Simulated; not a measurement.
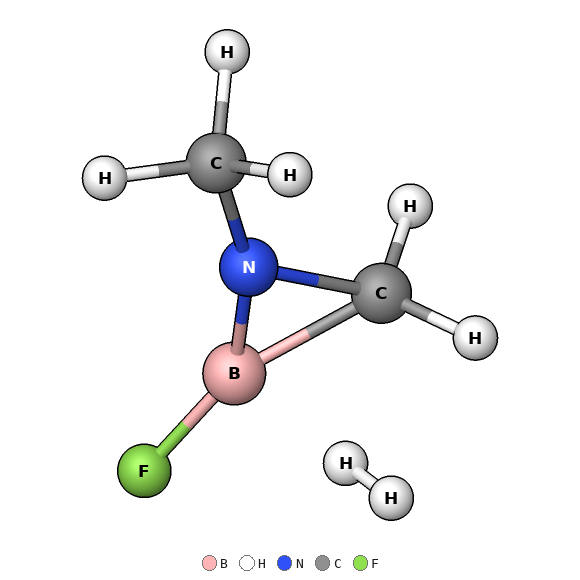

Sticks follow a distance rule. Harmonic vibrations computed with RKS PBE0-D4/def2-TZVP at a stationary point of the same level.

**Is this a minimum or a saddle point?**

A minimum: no imaginary frequency, and the lowest mode lies at 52 cm⁻¹.

**List the wavenumbers.**

30 modes: 52, 68, 129, 145, 178, 218, 231, 236, 432, 456, 691, 801, 921, 983, 1091, 1100, 1159, 1195, 1345, 1445, 1478, 1491, 1499, 1804, 3025, 3052, 3080, 3117, 3129, 4388 cm⁻¹.

The PBE0-D4/def2-TZVP vibrational analysis behind this (12 atoms in its input) needed 2.3 min of wall time on 4 threads of Arm Neoverse V1. The host was shared, so the time is rough. The program was a development build.
